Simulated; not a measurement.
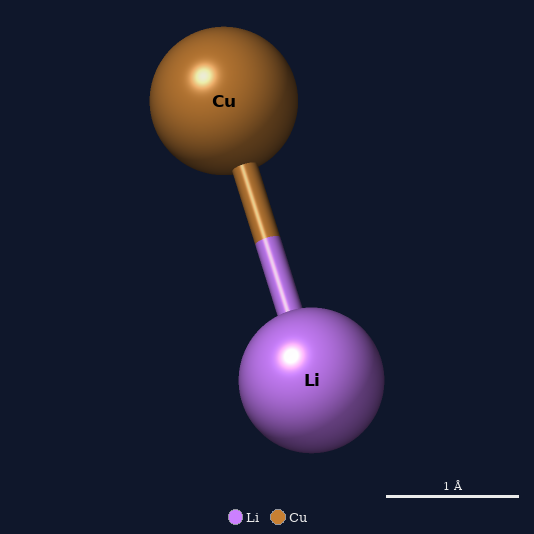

Starting geometry of the run.

Input:

```yaml
crystal:
  periodic: [false, false, false]
  atoms:
    - {symbol: Li, position_ang: [0.989208, -0.330616, 0.506879]}
    - {symbol: Cu, position_ang: [-0.989208, 0.330616, -0.506879]}
basis:
  gaussian: {orbitals: "6-31G*"}
hamiltonian: {xc: {name: BLYP}, dispersion: d3bj}
md: {timestep: 1 fs, n_steps: 20, ensemble: nvt_langevin, temperature: 500, initial_velocities: maxwell_boltzmann, friction: 0.01, seed: 509}
```

Command:

```sh
dft run in.yaml --threads 2 --pin off --events-out ev --progress --plain --max-ram 32768MiB --backend cpu
```

What the program printed (its end):

```
mean field -44838.34928287 eV, -1647.7789436207 hartree, gradient 7.7e-6 eV, S^2 0.000000; 9 other end points of the search recorded, 0 dependent functions left out
the calculation of the forces begins
reference -44838.34950333 eV, -1647.7789517225 hartree; 16, 16 occupied and 35, 35 virtual orbitals, 481 factors
md step    20: t =    20.00 fs  T =   745.3 K  F+E_penalty+E_count = -44838.40249455 eV  E_kin = 0.192663 eV  (391 SCF iters)
Total energy: -44838.40271501 eV, -1647.7809072158 hartree
Atom 0 at     0.818562    -0.428363     0.318697 Å, force     0.018231    -0.007910     0.008172 eV/Å
Atom 1 at    -0.929719     0.330228    -0.464992 Å, force    -0.018231     0.007910    -0.008172 eV/Å
Dipole moment:     0.498666    -0.216375     0.223533 e Å
```

Self-consistency was reached.

Time and hardware: the run behind this (2 atoms in its input) took 25 s of wall time on 2 threads of AMD EPYC 7R13. The host was shared with other jobs. The program was a development build.
